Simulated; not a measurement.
**CH₆Si···H₄OSi: density, localisation and related maps**

```xyz
14

Si   -0.9865    0.3337   -1.5187
H    -0.3627    1.5937   -1.0072
H     0.1171   -0.6164   -1.8190
H    -1.6744    0.6788   -2.7915
C    -2.1707   -0.3666   -0.2589
H     0.6786    1.1279    0.6988
O     0.8753    0.4730    1.3732
Si    2.3567   -0.2500    1.3276
H    -1.6428   -0.5723    0.6745
H    -2.9793    0.3373   -0.0508
H    -2.6141   -1.2969   -0.6207
H     2.5700   -0.9828    0.0498
H     3.4553    0.7426    1.4809
H     2.3771   -1.2019    2.4620
```

The reactant side of a reaction path; geometry: PBE0-D4/def2-TZVP.

Theory: RKS PBE0-D4/def2-TZVPP.

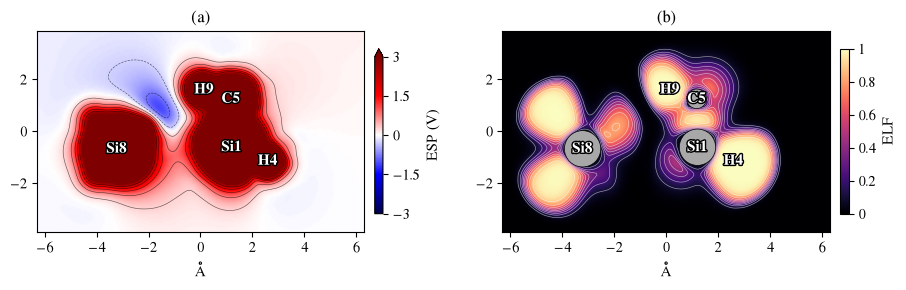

Figure 1. (a) electrostatic potential; (b) electron localisation function on the plane of atoms H4, Si1 and C5. Grey discs cover the atomic cores in the ELF map.

What does the map show?

Answer. The section cuts through Si, H and C sites. C–Si (1.87 Å): the ELF peaks at about 0.95 between the atoms; localised, covalent bonding. C–H (1.09 Å): the ELF climbs to about 1 towards the hydrogen, as it does in any bond to H: a covalent bond by its length. Si–H (1.49 Å): the ELF climbs to about 1 towards the hydrogen. The ELF also peaks beside O7, away from the bonds: lone-pair regions. Outside the dense part of the complex the potential is most negative (−1.1 V) near O7, which lies off the plane.

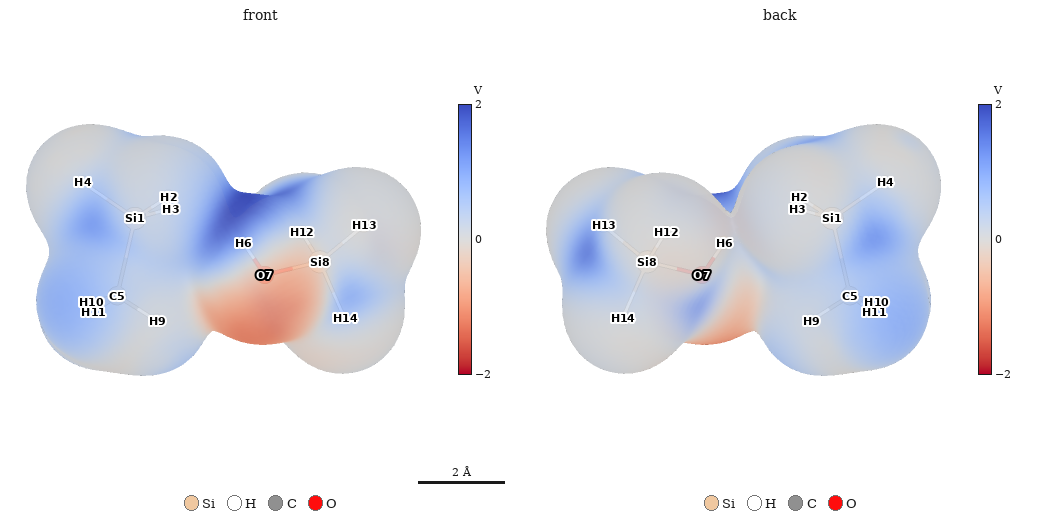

Figure 2. The molecular electrostatic potential painted on the density surface at 0.002 e/bohr³, seen from the front and from behind; red is negative and blue positive.

Which sites attract a positive test charge, and which a negative one?

Answer. A positive charge is drawn to the negative regions and a negative charge to the positive ones. The most negative region (about −1.2 V) lies over O7, the most positive (about +1.9 V) over H6. O7 is a likely acceptor of a hydrogen bond.

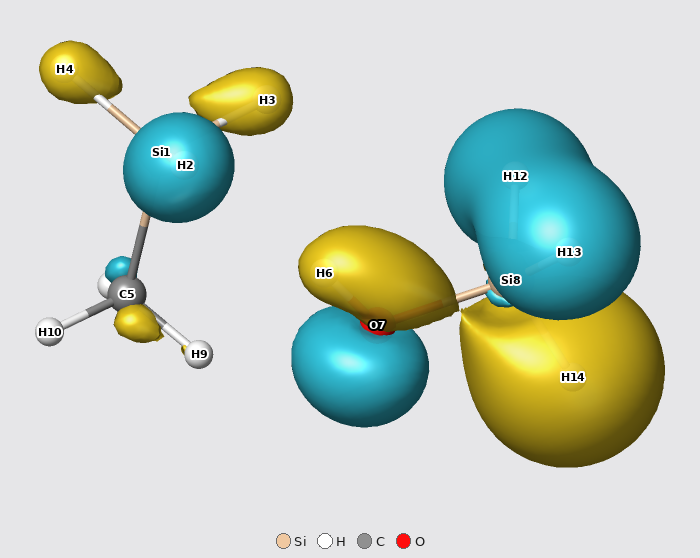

Figure 3. The HOMO−1 at ±0.1 Å⁻³ᐟ² (yellow and cyan are the two phases), seen at a tilt.

Where does this orbital lie, and at what energy?

Answer. It lies mainly on Si8 (about 30 %), H14 (about 25 %), O7 (about 20 %), H13 (about 10 %) and H12 (about 5 %). Its energy is −9.28 eV.

The PBE0-D4/def2-TZVPP run behind this (14 atoms in its input) took 2.2 s of wall time on 8 threads of Arm Neoverse V1. Launch command: `dft run in.yaml --threads 8 --pin off --events-out ev --progress --plain --max-ram 19148MiB`. The host was shared, and the program was a development build.
